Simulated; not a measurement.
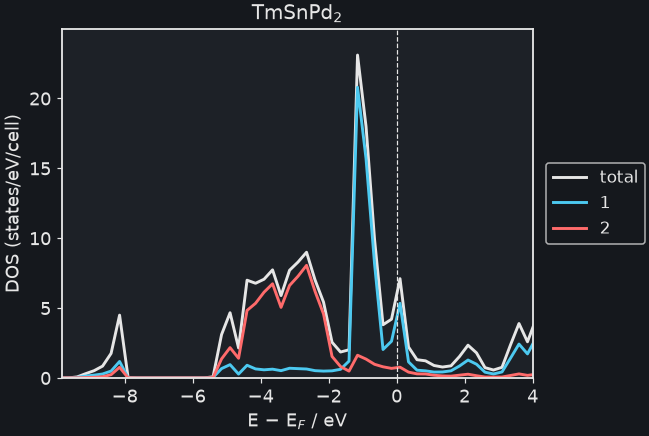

Density of states. Energies are counted from the Fermi level. The partial curves are projected on Löwdin-orthogonalised atomic shells.

Structure: TmSnPd2, space group P1, 4 atoms in the cell; a = 4.72 Å, b = 4.73 Å, c = 4.66 Å, α = 59.96°, β = 61.01°, γ = 60.17°.

DFT with PBE, PAW plane waves, Ueff = 2.47 eV on Tm f, no spin polarisation, 5×5×5 k mesh.

Q: Assign each number in the legend. The candidates: Pd, Tm.

A: 1 is Tm; 2 is Pd.

Q: What is the density of states at the Fermi level?

A: It is a metal. The density of states at the Fermi level isn't well fixed here: it changes fast, and within 0.3 eV it runs from 3.2 to 7.1 per eV and cell.

The open f shell carries no moment in this run, so this isn't likely the ground state. This magnetic state lies 289 meV an atom above the lowest one found. The atoms aren't at rest in this cell (largest force 2.4 eV/Å), so the relaxed material can differ. The cell is at 14 GPa in this functional. Spin-orbit coupling is left out, which matters for Tm.

The run behind this (4 atoms in its input) needed 13 min (wall time) on one thread of Intel Xeon Platinum 8488C (Sapphire Rapids), with a peak memory of 0.84 GiB. The host was shared, so the time is rough. The program was a development build.
